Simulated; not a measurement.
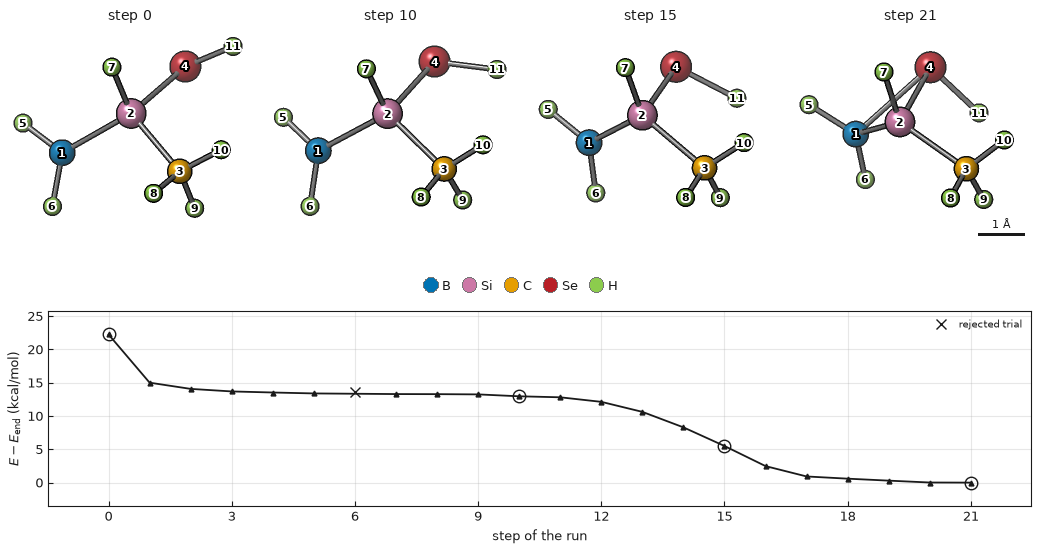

Frames of a relaxation of CH$_{7}$BSeSi (coarse preliminary run), marked on the history of the run. The picture is a ball-and-stick view, seen at a tilt.

The start comes from a force field.

Computed with an electronic-structure code, RKS PBE-D4/def2-SVP.

Input
```yaml
crystal:
  periodic: [false, false, false]
  atoms:
    - {symbol: B, position_ang: [-1.113800, 1.514300, -0.177900]}
    - {symbol: Si, position_ang: [0.094000, 0.118500, -0.516900]}
    - {symbol: C, position_ang: [0.740700, -0.498600, 1.095300]}
    - {symbol: Se, position_ang: [-0.888000, -1.572400, -1.600700]}
    - {symbol: H, position_ang: [-1.702500, 2.077900, -1.115100]}
    - {symbol: H, position_ang: [-1.390600, 1.920100, 0.915200]}
    - {symbol: H, position_ang: [1.230400, 0.619800, -1.344200]}
    - {symbol: H, position_ang: [1.328100, 0.345300, 1.630000]}
    - {symbol: H, position_ang: [-0.056200, -0.859600, 1.779100]}
    - {symbol: H, position_ang: [1.495400, -1.321200, 0.942200]}
    - {symbol: H, position_ang: [0.327900, -2.401100, -1.586400]}
basis:
  gaussian: {orbitals: def2-SVP}
hamiltonian: {xc: pbe, dispersion: d4}
relax: {f_tol: 0.03, max_steps: 200}
```

Run as
```bash
dft run in.yaml --threads 4 --pin off --events-out ev --progress --plain --max-ram 10444MiB
```

Q: Describe the path.

A: Over 20 accepted moves (21 points after the start) the energy falls by 22.3 kcal/mol. The largest force component goes from 2.1 to 0.021 eV/Å. The line search rejected the trial step at point 6 of the run, counted from 0. The atom that moves furthest after the best rigid fit is H11 (1.96 Å). By element the largest moves are H 1.96 Å, Se 0.78 Å, Si 0.65 Å, B 0.65 Å, C 0.43 Å. Among the contacts that change: B1–Se4 3.406 → 2.219 Å, Si2–Se4 2.236 → 2.439 Å, B1–Si2 1.877 → 1.965 Å, C3–H8 1.159 → 1.112 Å. Among the angles between lasting bonds that change: B1–Si2–Se4 111.6° → 59.4°, B1–Si2–C3 108.5° → 126.6°, B1–Si2–H7 109.9° → 122.7°. Among other motions, groups turn about Si2–Se4 by about 80°. From step 0 to 10: H11 moves most (0.62 Å), energy −9.29 kcal/mol. From step 10 to 15: H11 moves most (0.91 Å), energy −7.47 kcal/mol. From step 15 to 21: H11 moves most (0.58 Å), energy −5.50 kcal/mol.

```tsv
step	E − E(0), kcal/mol	largest force component, eV/Å	note
0	0.00	2.0524	
1	-7.24	0.9332	
2	-8.17	0.4095	
3	-8.56	0.1102	
4	-8.72	0.0459	
5	-8.86	0.0794	
6	-8.60	0.5475	rejected
7	-8.95	0.0316	
8	-8.96	0.1563	
9	-9.00	0.1183	
10	-9.29	0.3334	
11	-9.44	0.6251	
12	-10.12	0.6792	
13	-11.62	0.5077	
14	-13.95	0.3185	
15	-16.75	0.2717	
16	-19.77	0.2835	
17	-21.33	0.4877	
18	-21.66	0.3691	
19	-21.95	0.3778	
20	-22.23	0.0685	
21	-22.25	0.0214
```

The run behind this (11 atoms in its input) needed 27 s of wall time on 4 threads of Arm Neoverse V2. The host was shared with other jobs. The program was a development build.
